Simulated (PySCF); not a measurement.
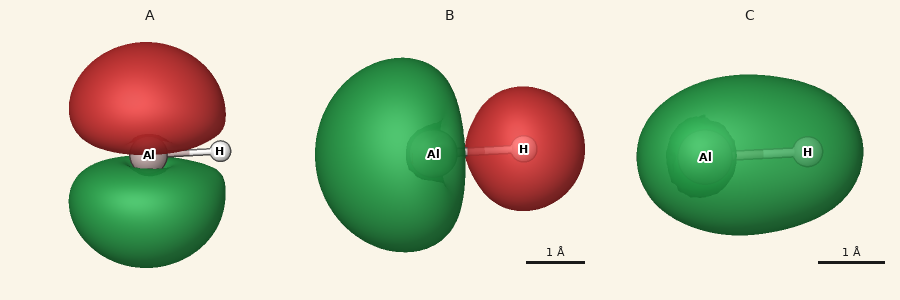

*AlH (charge +1, doublet). Three frontier α-spin orbitals, each drawn at the value that holds 80 % of its norm (green and red are the two phases), in no order; of a degenerate pair one member is drawn.*

The calculation used PBE0/def2-TZVP, non-relativistic Hamiltonian with scalar-relativistic core potentials where named, at a bond length of 1.623 Å (PySCF 2.14.0).

> Label each orbital by symmetry, say whether it is occupied, and order them by energy.

Orbital C: σ, occupied in this spin, −18.37 eV; shared between the atoms (Al 60 %, H 40 %).
Orbital B: σ, occupied in this spin, −14.11 eV; mainly on Al (75 %).
Orbital A: π, empty in this spin, −8.55 eV; almost wholly on Al.
